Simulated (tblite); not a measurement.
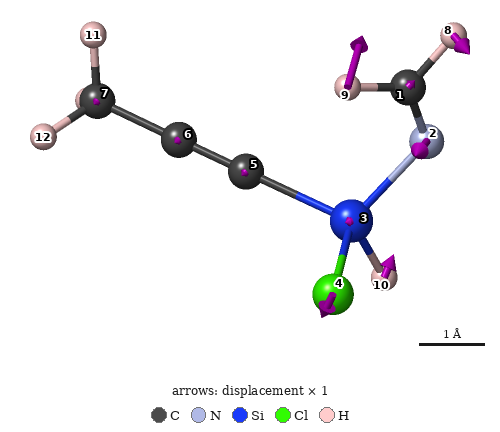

This is a relaxation of C4H6ClNSi. The starting structure is drawn; purple arrows show the displacements, at their true length. The two geometries are superimposed by the best rigid fit.

A ball-and-stick model, seen at a tilt.

The calculation used tblite, GFN2-xTB geometry optimisation, gas phase. 

Atoms of which element are displaced furthest, and by how much?

Hydrogen: up to 1.14 Å, against 0.64 Å for nitrogen.

Describe the change and its energy.

The energy falls by 7.13 kcal/mol in 111 geometry steps. The atom that moves furthest after the best rigid fit is an H atom (1.14 Å). By element the largest moves are H 1.14 Å, N 0.64 Å, Cl 0.51 Å, C 0.16 Å, Si 0.12 Å. Near-neighbour distances that change, for instance: C–N 1.294 → 1.246 Å, C–Si 1.882 → 1.847 Å, H–Si 1.480 → 1.457 Å, C–H 1.110 → 1.094 Å. Among the angles between lasting bonds that change: C–N–Si 116.2° → 135.3°, N–Si–C 110.2° → 117.0°, N–Si–Cl 110.6° → 104.1°. Among other motions, groups turn about N–Si by about 60°. The run took 1.3 s on 1 thread of Arm Neoverse N1, with other jobs on the host.
